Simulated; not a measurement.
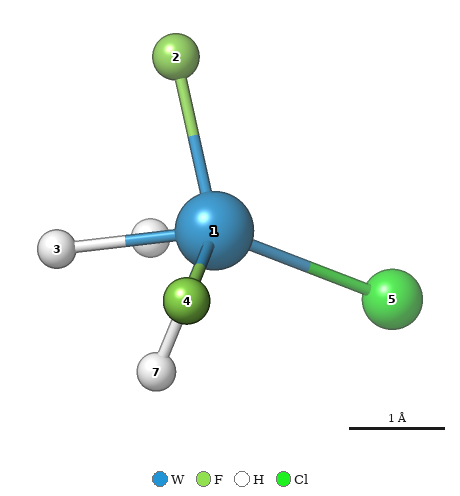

Fig. 1: The input geometry (ball-and-stick view, seen at a tilt; atoms are numbered from 1 in the order of the input). Sticks mark near contacts. Bond lengths as drawn: Cl–W 2.29 Å, F–W 1.88 Å and H–W 1.68 Å.

Molecular dynamics, with input and output: WH3ClF2 (part 1 of 2)

WH3ClF2, computed with RKS PBE-D4/def2-SVP.

It belongs to a series of runs on one base structure; here: dynamics from the start. Figures and captions count atoms from 1; the log counts them from 0 in places.

Output:
```
Engine: dft, aarch64-unknown-linux-gnu
Functional definition: PBE
  parameter kappa = 0.804
  parameter beta = 0.06672455060314922
  exchange = pbe_x(kappa = kappa, mu = beta*pi^2/3)
  correlation = pbe_c(beta = beta)
972 factors; their error is unknown
mean field evaluation 1: about -19811.4557 eV, gradient 4.8e1 eV
mean field evaluation 2: about -19755.5255 eV, gradient 1.8e2 eV
mean field evaluation 4: about -19815.7420 eV, gradient 1.1e1 eV
mean field evaluation 8: about -19815.9999 eV, gradient 1.1e-1 eV
mean field evaluation 16: about -19815.9352 eV, gradient 2.2e-4 eV
mean field -19815.93524920 eV, -728.2221886849 hartree, gradient 1.9e-5 eV, S^2 0.000000; 0 other end points of the search recorded, 0 dependent functions left out
the calculation of the forces begins
reference -19815.93531273 eV, -728.2221910195 hartree; 26, 26 occupied and 67, 67 virtual orbitals, 972 factors
md step     0: t =     0.00 fs  T =   257.1 K  F+E_penalty+E_count = -19816.08905921 eV  E_kin = 0.232668 eV  (32 SCF iters)
these checks for a lower state are left out or cut short: starts, cluster_reference, orbital_swaps, neighbouring_geometries, increment
972 factors; their error is unknown
mean field -19815.93215471 eV, -728.2220749644 hartree, gradient 8.3e-6 eV, S^2 0.000000; 0 other end points of the search recorded, 0 dependent functions left out
the calculation of the forces begins
reference -19815.93221832 eV, -728.2220773021 hartree; 26, 26 occupied and 67, 67 virtual orbitals, 972 factors
md step     1: t =     0.50 fs  T =   227.1 K  F+E_penalty+E_count = -19816.08613899 eV  E_kin = 0.205507 eV  (34 SCF iters, 9 dispersion substeps)
[... from here on the SCF iterations and repeated set-up lines of each step are left out, up to the last step ...]
md step     2: t =     1.00 fs  T =   214.8 K  F+E_penalty+E_count = -19816.07819783 eV  E_kin = 0.194330 eV  (34 SCF iters, 9 dispersion substeps)
md step     3: t =     1.50 fs  T =   207.1 K  F+E_penalty+E_count = -19816.06617481 eV  E_kin = 0.187432 eV  (34 SCF iters, 9 dispersion substeps)
md step     4: t =     2.00 fs  T =   188.6 K  F+E_penalty+E_count = -19816.05098141 eV  E_kin = 0.170661 eV  (34 SCF iters, 9 dispersion substeps)
md step     5: t =     2.50 fs  T =   189.6 K  F+E_penalty+E_count = -19816.03509506 eV  E_kin = 0.171596 eV  (34 SCF iters, 9 dispersion substeps)
md step     6: t =     3.00 fs  T =   180.2 K  F+E_penalty+E_count = -19816.02078083 eV  E_kin = 0.163056 eV  (35 SCF iters, 9 dispersion substeps)
md step     7: t =     3.50 fs  T =   166.4 K  F+E_penalty+E_count = -19816.00956996 eV  E_kin = 0.150567 eV  (34 SCF iters, 9 dispersion substeps)
md step     8: t =     4.00 fs  T =   171.1 K  F+E_penalty+E_count = -19816.00203225 eV  E_kin = 0.154839 eV  (33 SCF iters, 9 dispersion substeps)
md step     9: t =     4.50 fs  T =   164.8 K  F+E_penalty+E_count = -19815.99748162 eV  E_kin = 0.149134 eV  (33 SCF iters, 9 dispersion substeps)
md step    10: t =     5.00 fs  T =   170.8 K  F+E_penalty+E_count = -19815.99589217 eV  E_kin = 0.154566 eV  (34 SCF iters, 9 dispersion substeps)
md step    11: t =     5.50 fs  T =   167.8 K  F+E_penalty+E_count = -19815.99662023 eV  E_kin = 0.151830 eV  (34 SCF iters, 9 dispersion substeps)
md step    12: t =     6.00 fs  T =   182.5 K  F+E_penalty+E_count = -19815.99846458 eV  E_kin = 0.165125 eV  (34 SCF iters, 9 dispersion substeps)
md step    13: t =     6.50 fs  T =   183.6 K  F+E_penalty+E_count = -19816.00156993 eV  E_kin = 0.166150 eV  (33 SCF iters, 9 dispersion substeps)
md step    14: t =     7.00 fs  T =   192.9 K  F+E_penalty+E_count = -19816.00404837 eV  E_kin = 0.174552 eV  (34 SCF iters, 9 dispersion substeps)
md step    15: t =     7.50 fs  T =   219.1 K  F+E_penalty+E_count = -19816.00314160 eV  E_kin = 0.198251 eV  (34 SCF iters, 9 dispersion substeps)
md step    16: t =     8.00 fs  T =   218.8 K  F+E_penalty+E_count = -19815.99692564 eV  E_kin = 0.197972 eV  (34 SCF iters, 9 dispersion substeps)
md step    17: t =     8.50 fs  T =   217.0 K  F+E_penalty+E_count = -19815.98510490 eV  E_kin = 0.196322 eV  (34 SCF iters, 9 dispersion substeps)
md step    18: t =     9.00 fs  T =   206.9 K  F+E_penalty+E_count = -19815.96872369 eV  E_kin = 0.187210 eV  (31 SCF iters, 9 dispersion substeps)
md step    19: t =     9.50 fs  T =   200.6 K  F+E_penalty+E_count = -19815.94859383 eV  E_kin = 0.181544 eV  (34 SCF iters, 9 dispersion substeps)
md step    20: t =    10.00 fs  T =   192.5 K  F+E_penalty+E_count = -19815.92586454 eV  E_kin = 0.174176 eV  (34 SCF iters, 9 dispersion substeps)
md step    21: t =    10.50 fs  T =   169.1 K  F+E_penalty+E_count = -19815.90258007 eV  E_kin = 0.153047 eV  (34 SCF iters, 9 dispersion substeps)
md step    22: t =    11.00 fs  T =   139.8 K  F+E_penalty+E_count = -19815.88082723 eV  E_kin = 0.126527 eV  (34 SCF iters, 9 dispersion substeps)
md step    23: t =    11.50 fs  T =   125.5 K  F+E_penalty+E_count = -19815.86326491 eV  E_kin = 0.113511 eV  (34 SCF iters, 9 dispersion substeps)
md step    24: t =    12.00 fs  T =   114.8 K  F+E_penalty+E_count = -19815.85229347 eV  E_kin = 0.103906 eV  (34 SCF iters, 9 dispersion substeps)
md step    25: t =    12.50 fs  T =   108.1 K  F+E_penalty+E_count = -19815.84752230 eV  E_kin = 0.097801 eV  (34 SCF iters, 9 dispersion substeps)
md step    26: t =    13.00 fs  T =   109.4 K  F+E_penalty+E_count = -19815.84810317 eV  E_kin = 0.098994 eV  (34 SCF iters, 9 dispersion substeps)
md step    27: t =    13.50 fs  T =   109.8 K  F+E_penalty+E_count = -19815.85367717 eV  E_kin = 0.099326 eV  (34 SCF iters, 9 dispersion substeps)
md step    28: t =    14.00 fs  T =   131.7 K  F+E_penalty+E_count = -19815.86383140 eV  E_kin = 0.119134 eV  (34 SCF iters, 9 dispersion substeps)
md step    29: t =    14.50 fs  T =   150.8 K  F+E_penalty+E_count = -19815.87772137 eV  E_kin = 0.136457 eV  (34 SCF iters, 9 dispersion substeps)
md step    30: t =    15.00 fs  T =   164.2 K  F+E_penalty+E_count = -19815.89327038 eV  E_kin = 0.148609 eV  (34 SCF iters, 9 dispersion substeps)
md step    31: t =    15.50 fs  T =   178.4 K  F+E_penalty+E_count = -19815.90838672 eV  E_kin = 0.161420 eV  (33 SCF iters, 9 dispersion substeps)
md step    32: t =    16.00 fs  T =   197.3 K  F+E_penalty+E_count = -19815.92117018 eV  E_kin = 0.178477 eV  (33 SCF iters, 9 dispersion substeps)
md step    33: t =    16.50 fs  T =   209.9 K  F+E_penalty+E_count = -19815.92939222 eV  E_kin = 0.189884 eV  (33 SCF iters, 9 dispersion substeps)
md step    34: t =    17.00 fs  T =   220.6 K  F+E_penalty+E_count = -19815.93063733 eV  E_kin = 0.199621 eV  (33 SCF iters, 9 dispersion substeps)
md step    35: t =    17.50 fs  T =   198.3 K  F+E_penalty+E_count = -19815.92411998 eV  E_kin = 0.179393 eV  (33 SCF iters, 9 dispersion substeps)
md step    36: t =    18.00 fs  T =   189.1 K  F+E_penalty+E_count = -19815.91122430 eV  E_kin = 0.171128 eV  (33 SCF iters, 9 dispersion substeps)
md step    37: t =    18.50 fs  T =   176.1 K  F+E_penalty+E_count = -19815.89385676 eV  E_kin = 0.159363 eV  (31 SCF iters, 9 dispersion substeps)
md step    38: t =    19.00 fs  T =   157.9 K  F+E_penalty+E_count = -19815.87569306 eV  E_kin = 0.142914 eV  (33 SCF iters, 9 dispersion substeps)
md step    39: t =    19.50 fs  T =   157.8 K  F+E_penalty+E_count = -19815.86137785 eV  E_kin = 0.142737 eV  (33 SCF iters, 9 dispersion substeps)
md step    40: t =    20.00 fs  T =   146.6 K  F+E_penalty+E_count = -19815.85458375 eV  E_kin = 0.132644 eV  (33 SCF iters, 9 dispersion substeps)
md step    41: t =    20.50 fs  T =   135.7 K  F+E_penalty+E_count = -19815.85687870 eV  E_kin = 0.122743 eV  (33 SCF iters, 9 dispersion substeps)
md step    42: t =    21.00 fs  T =   144.4 K  F+E_penalty+E_count = -19815.86830665 eV  E_kin = 0.130678 eV  (34 SCF iters, 9 dispersion substeps)
md step    43: t =    21.50 fs  T =   159.5 K  F+E_penalty+E_count = -19815.88911868 eV  E_kin = 0.144298 eV  (34 SCF iters, 9 dispersion substeps)
md step    44: t =    22.00 fs  T =   197.0 K  F+E_penalty+E_count = -19815.91675242 eV  E_kin = 0.178205 eV  (33 SCF iters, 9 dispersion substeps)
md step    45: t =    22.50 fs  T =   247.8 K  F+E_penalty+E_count = -19815.94689180 eV  E_kin = 0.224240 eV  (33 SCF iters, 9 dispersion substeps)
md step    46: t =    23.00 fs  T =   275.7 K  F+E_penalty+E_count = -19815.97488219 eV  E_kin = 0.249479 eV  (33 SCF iters, 9 dispersion substeps)
md step    47: t =    23.50 fs  T =   290.0 K  F+E_penalty+E_count = -19815.99639340 eV  E_kin = 0.262418 eV  (33 SCF iters, 9 dispersion substeps)
md step    48: t =    24.00 fs  T =   307.0 K  F+E_penalty+E_count = -19816.00914689 eV  E_kin = 0.277777 eV  (34 SCF iters, 9 dispersion substeps)
md step    49: t =    24.50 fs  T =   306.4 K  F+E_penalty+E_count = -19816.01305679 eV  E_kin = 0.277233 eV  (34 SCF iters, 9 dispersion substeps)
md step    50: t =    25.00 fs  T =   332.4 K  F+E_penalty+E_count = -19816.01045355 eV  E_kin = 0.300790 eV  (34 SCF iters, 9 dispersion substeps)
md step    51: t =    25.50 fs  T =   341.5 K  F+E_penalty+E_count = -19816.00283776 eV  E_kin = 0.308992 eV  (34 SCF iters, 9 dispersion substeps)
md step    52: t =    26.00 fs  T =   318.0 K  F+E_penalty+E_count = -19815.99072333 eV  E_kin = 0.287749 eV  (34 SCF iters, 9 dispersion substeps)
md step    53: t =    26.50 fs  T =   293.7 K  F+E_penalty+E_count = -19815.97668284 eV  E_kin = 0.265747 eV  (34 SCF iters, 9 dispersion substeps)
md step    54: t =    27.00 fs  T =   257.2 K  F+E_penalty+E_count = -19815.96454687 eV  E_kin = 0.232723 eV  (34 SCF iters, 9 dispersion substeps)
md step    55: t =    27.50 fs  T =   242.0 K  F+E_penalty+E_count = -19815.95591755 eV  E_kin = 0.218978 eV  (35 SCF iters, 9 dispersion substeps)
md step    56: t =    28.00 fs  T =   237.4 K  F+E_penalty+E_count = -19815.95063180 eV  E_kin = 0.214844 eV  (30 SCF iters, 9 dispersion substeps)
md step    57: t =    28.50 fs  T =   258.8 K  F+E_penalty+E_count = -19815.94940161 eV  E_kin = 0.234162 eV  (35 SCF iters, 9 dispersion substeps)
md step    58: t =    29.00 fs  T =   283.1 K  F+E_penalty+E_count = -19815.95284811 eV  E_kin = 0.256148 eV  (35 SCF iters, 9 dispersion substeps)
md step    59: t =    29.50 fs  T =   290.9 K  F+E_penalty+E_count = -19815.95969104 eV  E_kin = 0.263220 eV  (34 SCF iters, 9 dispersion substeps)
md step    60: t =    30.00 fs  T =   304.3 K  F+E_penalty+E_count = -19815.96954173 eV  E_kin = 0.275329 eV  (34 SCF iters, 9 dispersion substeps)
md step    61: t =    30.50 fs  T =   319.3 K  F+E_penalty+E_count = -19815.98193094 eV  E_kin = 0.288898 eV  (34 SCF iters, 9 dispersion substeps)
md step    62: t =    31.00 fs  T =   362.8 K  F+E_penalty+E_count = -19815.99434266 eV  E_kin = 0.328250 eV  (34 SCF iters, 9 dispersion substeps)
md step    63: t =    31.50 fs  T =   382.4 K  F+E_penalty+E_count = -19816.00328539 eV  E_kin = 0.345968 eV  (34 SCF iters, 9 dispersion substeps)
md step    64: t =    32.00 fs  T =   385.4 K  F+E_penalty+E_count = -19816.00548327 eV  E_kin = 0.348731 eV  (34 SCF iters, 9 dispersion substeps)
md step    65: t =    32.50 fs  T =   380.1 K  F+E_penalty+E_count = -19815.99922145 eV  E_kin = 0.343933 eV  (33 SCF iters, 9 dispersion substeps)
md step    66: t =    33.00 fs  T =   350.3 K  F+E_penalty+E_count = -19815.98402209 eV  E_kin = 0.316940 eV  (33 SCF iters, 9 dispersion substeps)
md step    67: t =    33.50 fs  T =   320.7 K  F+E_penalty+E_count = -19815.96154183 eV  E_kin = 0.290185 eV  (33 SCF iters, 9 dispersion substeps)
md step    68: t =    34.00 fs  T =   295.7 K  F+E_penalty+E_count = -19815.93328776 eV  E_kin = 0.267577 eV  (33 SCF iters, 9 dispersion substeps)
md step    69: t =    34.50 fs  T =   244.3 K  F+E_penalty+E_count = -19815.90200578 eV  E_kin = 0.221049 eV  (33 SCF iters, 9 dispersion substeps)
md step    70: t =    35.00 fs  T =   210.8 K  F+E_penalty+E_count = -19815.87215194 eV  E_kin = 0.190710 eV  (33 SCF iters, 9 dispersion substeps)
md step    71: t =    35.50 fs  T =   180.0 K  F+E_penalty+E_count = -19815.84607595 eV  E_kin = 0.162864 eV  (33 SCF iters, 9 dispersion substeps)
md step    72: t =    36.00 fs  T =   164.5 K  F+E_penalty+E_count = -19815.82621448 eV  E_kin = 0.148823 eV  (33 SCF iters, 9 dispersion substeps)
md step    73: t =    36.50 fs  T =   155.8 K  F+E_penalty+E_count = -19815.81498904 eV  E_kin = 0.140976 eV  (33 SCF iters, 9 dispersion substeps)
md step    74: t =    37.00 fs  T =   146.1 K  F+E_penalty+E_count = -19815.81246461 eV  E_kin = 0.132183 eV  (31 SCF iters, 9 dispersion substeps)
md step    75: t =    37.50 fs  T =   148.0 K  F+E_penalty+E_count = -19815.81910269 eV  E_kin = 0.133958 eV  (33 SCF iters, 9 dispersion substeps)
md step    76: t =    38.00 fs  T =   169.9 K  F+E_penalty+E_count = -19815.83316524 eV  E_kin = 0.153755 eV  (33 SCF iters, 9 dispersion substeps)
md step    77: t =    38.50 fs  T =   187.4 K  F+E_penalty+E_count = -19815.85029931 eV  E_kin = 0.169601 eV  (33 SCF iters, 9 dispersion substeps)
md step    78: t =    39.00 fs  T =   197.7 K  F+E_penalty+E_count = -19815.86684690 eV  E_kin = 0.178900 eV  (33 SCF iters, 9 dispersion substeps)
md step    79: t =    39.50 fs  T =   230.5 K  F+E_penalty+E_count = -19815.87890098 eV  E_kin = 0.208593 eV  (33 SCF iters, 9 dispersion substeps)
md step    80: t =    40.00 fs  T =   250.8 K  F+E_penalty+E_count = -19815.88452968 eV  E_kin = 0.226917 eV  (33 SCF iters, 9 dispersion substeps)
md step    81: t =    40.50 fs  T =   264.6 K  F+E_penalty+E_count = -19815.88324641 eV  E_kin = 0.239399 eV  (33 SCF iters, 9 dispersion substeps)
md step    82: t =    41.00 fs  T =   249.5 K  F+E_penalty+E_count = -19815.87470915 eV  E_kin = 0.225738 eV  (33 SCF iters, 9 dispersion substeps)
md step    83: t =    41.50 fs  T =   256.2 K  F+E_penalty+E_count = -19815.86104880 eV  E_kin = 0.231844 eV  (33 SCF iters, 9 dispersion substeps)
md step    84: t =    42.00 fs  T =   260.6 K  F+E_penalty+E_count = -19815.84645424 eV  E_kin = 0.235830 eV  (34 SCF iters, 9 dispersion substeps)
md step    85: t =    42.50 fs  T =   258.8 K  F+E_penalty+E_count = -19815.83310383 eV  E_kin = 0.234138 eV  (34 SCF iters, 9 dispersion substeps)
md step    86: t =    43.00 fs  T =   251.1 K  F+E_penalty+E_count = -19815.82055577 eV  E_kin = 0.227241 eV  (34 SCF iters, 9 dispersion substeps)
md step    87: t =    43.50 fs  T =   243.3 K  F+E_penalty+E_count = -19815.81006378 eV  E_kin = 0.220175 eV  (34 SCF iters, 9 dispersion substeps)
md step    88: t =    44.00 fs  T =   216.1 K  F+E_penalty+E_count = -19815.80300850 eV  E_kin = 0.195572 eV  (34 SCF iters, 9 dispersion substeps)
md step    89: t =    44.50 fs  T =   209.1 K  F+E_penalty+E_count = -19815.79969482 eV  E_kin = 0.189176 eV  (34 SCF iters, 9 dispersion substeps)
md step    90: t =    45.00 fs  T =   211.6 K  F+E_penalty+E_count = -19815.80233338 eV  E_kin = 0.191453 eV  (34 SCF iters, 9 dispersion substeps)
md step    91: t =    45.50 fs  T =   211.4 K  F+E_penalty+E_count = -19815.81279005 eV  E_kin = 0.191296 eV  (34 SCF iters, 9 dispersion substeps)
md step    92: t =    46.00 fs  T =   230.9 K  F+E_penalty+E_count = -19815.82895352 eV  E_kin = 0.208935 eV  (34 SCF iters, 9 dispersion substeps)
md step    93: t =    46.50 fs  T =   256.3 K  F+E_penalty+E_count = -19815.84844025 eV  E_kin = 0.231903 eV  (30 SCF iters, 9 dispersion substeps)
md step    94: t =    47.00 fs  T =   287.2 K  F+E_penalty+E_count = -19815.86975446 eV  E_kin = 0.259862 eV  (34 SCF iters, 9 dispersion substeps)
md step    95: t =    47.50 fs  T =   315.6 K  F+E_penalty+E_count = -19815.89218772 eV  E_kin = 0.285548 eV  (34 SCF iters, 9 dispersion substeps)
md step    96: t =    48.00 fs  T =   341.1 K  F+E_penalty+E_count = -19815.91474783 eV  E_kin = 0.308647 eV  (33 SCF iters, 9 dispersion substeps)
md step    97: t =    48.50 fs  T =   347.0 K  F+E_penalty+E_count = -19815.93527931 eV  E_kin = 0.313934 eV  (33 SCF iters, 9 dispersion substeps)
md step    98: t =    49.00 fs  T =   357.6 K  F+E_penalty+E_count = -19815.95168314 eV  E_kin = 0.323602 eV  (33 SCF iters, 9 dispersion substeps)
md step    99: t =    49.50 fs  T =   357.1 K  F+E_penalty+E_count = -19815.96277944 eV  E_kin = 0.323067 eV  (33 SCF iters, 9 dispersion substeps)
these checks for a lower state are left out or cut short: starts, cluster_reference, orbital_swaps, neighbouring_geometries, increment
972 factors; their error is unknown
mean field -19815.81326398 eV, -728.2177058107 hartree, gradient 2.4e-5 eV, S^2 0.000000; 0 other end points of the search recorded, 0 dependent functions left out
the calculation of the forces begins
reference -19815.81332787 eV, -728.2177081587 hartree; 26, 26 occupied and 67, 67 virtual orbitals, 972 factors
972 factors; their error is unknown
mean field evaluation 832: about -19814.8808 eV, gradient 2.0e1 eV
mean field -19815.81326398 eV, -728.2177058107 hartree, gradient 2.4e-5 eV, S^2 0.000000; 1 other end points of the search recorded, 0 dependent functions left out
the calculation of the forces begins
reference -19815.81332787 eV, -728.2177081587 hartree; 26, 26 occupied and 67, 67 virtual orbitals, 972 factors
md step   100: t =    50.00 fs  T =   363.0 K  F+E_penalty+E_count = -19815.96850702 eV  E_kin = 0.328431 eV  (32 SCF iters, 9 dispersion substeps)
```

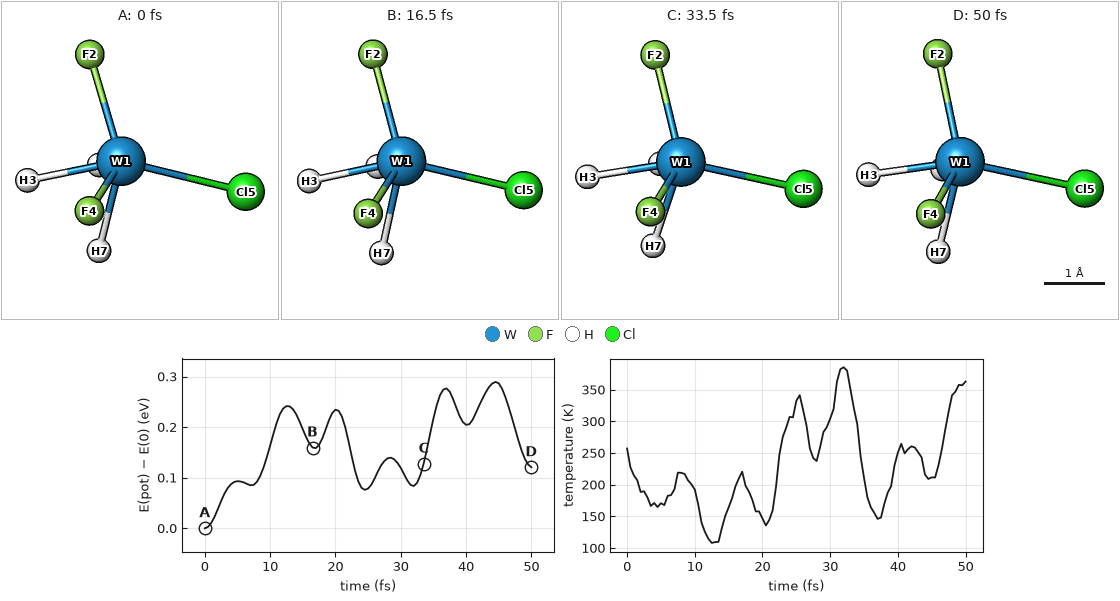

Fig. 2: Frames of the molecular dynamics (ball-and-stick, seen at a tilt) above the curves, on which the letters mark them. The trajectory kept here has 101 frames over 50 fs. The temperature starts at 257 K, ranges from 108 to 385 K and averages 269 K over the second half. The potential energy ends 0.121 eV above its first value. After an unweighted best fit of the last frame on the first, the root-mean-square displacement is 0.09 Å.

```
Total energy: -19815.96857091 eV, -728.2234132350 hartree
Atom 0 at    -0.263537     0.294485     0.231289 Å, force    -1.657193    -0.362446     1.255905 eV/Å
Atom 1 at     0.238653    -0.485330     1.870243 Å, force     0.312737    -0.003573     0.060665 eV/Å
Atom 2 at     1.223981    -0.181027    -0.244237 Å, force     0.727811    -0.316554    -0.436608 eV/Å
Atom 3 at     0.244843     2.009715    -0.275131 Å, force     0.283859     0.864760     0.019129 eV/Å
Atom 4 at    -2.436037    -0.255624    -0.198955 Å, force    -0.036782     0.059041    -0.127933 eV/Å
Atom 5 at    -0.078197    -1.296741    -0.326802 Å, force     0.061556     0.245013     0.017729 eV/Å
Atom 6 at    -0.051807     0.170903    -1.389663 Å, force     0.308011    -0.486241    -0.788888 eV/Å
Dipole moment:    -0.134019     0.170463     0.152487 e Å
```

Timing: the PBE-D4/def2-SVP dynamics run behind this (7 atoms in its input) took 5.2 min on one thread of Arm Neoverse V2, with a peak memory of 0.13 GiB. The command was `dft run input.yaml --threads 1 --pin off --max-ram 2048MiB --backend cpu --events-out ev --progress --plain --runs-dir out`. The host was shared, so the time is rough. The program was a development build.
